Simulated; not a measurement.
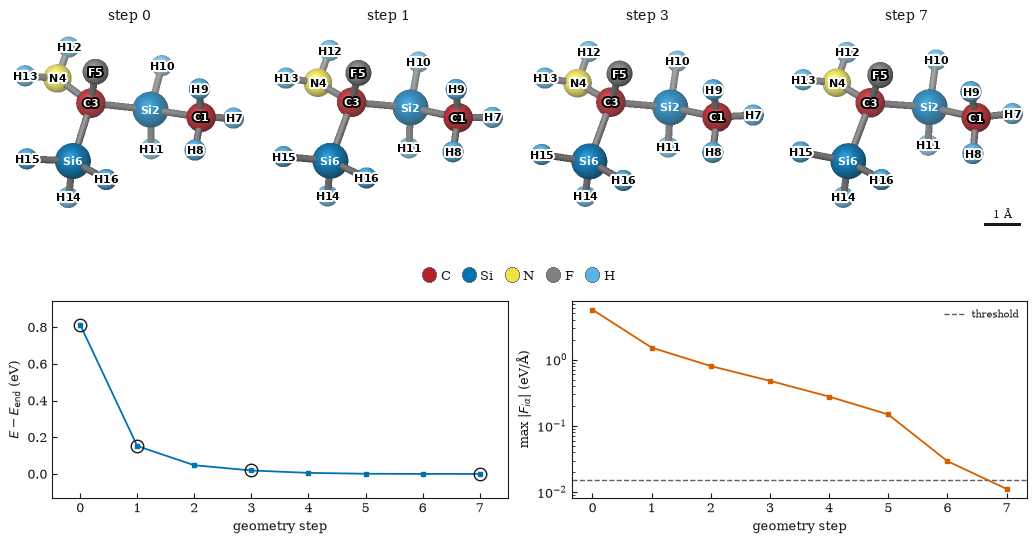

Frames of a relaxation of C$_{2}$H$_{10}$FNSi$_{2}$, marked on the history of the run. Style: ball-and-stick. Shown at a tilt.

The run was meant to prepare an end point of a later path (inversion) calculation, from a guessed geometry; whether the relaxed structure still is that end point isn't judged here.

The calculation used RKS LDA/def2-SVP. (no spin polarisation; force threshold 0.015 eV/Å; at most 40 steps)

Question: Describe the path.

Answer: The atom that moves furthest after the best rigid fit is F5 (0.28 Å). Largest moves by element: F 0.28 Å, H 0.23 Å, N 0.17 Å, Si 0.12 Å, C 0.07 Å. Near-neighbour distances that change, for instance: C3–N4 1.497 → 1.387 Å, C3–F5 1.371 → 1.446 Å, C3–Si6 1.827 → 1.895 Å, N4–H12 0.967 → 1.029 Å. Among the angles between lasting bonds that change: C3–N4–H13 104.7° → 116.1°, N4–C3–F5 102.7° → 113.6°, C1–Si2–H10 104.9° → 111.6°. The energy falls by 0.814 eV in 7 geometry steps. Largest force component: 5.7 eV/Å at the start, 0.011 eV/Å at the end. Cost: 11 s on 2 threads of Intel(R) Xeon(R) 6975P-C (Granite Rapids), on a shared host, peak memory 0.2 GiB. From step 0 to 1: F5 moves most (0.16 Å), energy −0.662 eV. From step 1 to 3: H16 moves most (0.11 Å), energy −0.133 eV. From step 3 to 7: H11 moves most (0.08 Å), energy −0.019 eV.
